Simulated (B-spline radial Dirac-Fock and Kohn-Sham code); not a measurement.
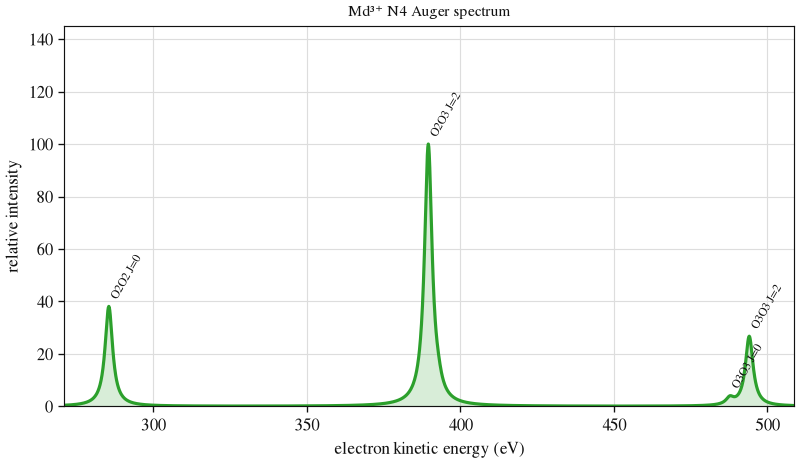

Figure. The Auger multiplet of an N4 hole with both final holes in O23, lines labelled by the leading pair of holes and J, broadened by 3.0 eV full width. Kinetic energies count from the vacuum level; very weak lines are left out. Lines are named by their largest jj component, which in light atoms can differ from the customary names. It refers to mendelevium in charge state +3 (Md³⁺) ([Rn] 5f12), inside a Watson sphere of charge −3 and radius 2.4 Å that stands in for a crystal. Computed with a B-spline radial atomic code: Dirac–Fock ΔSCF energies in intermediate coupling of the two holes, Coulomb rates, valence shells as spectators.

Summarise the result.

The strongest line is N4-O2O3 J=2 at 389.6 eV (59 % of the multiplet), followed by N4-O2O2 J=0 at 285.5 eV (22 %), N4-O3O3 J=2 at 494.1 eV (16 %), N4-O2O3 J=1 at 392.7 eV (1.9 %). The lines shown span 285.5 eV to 494.1 eV.
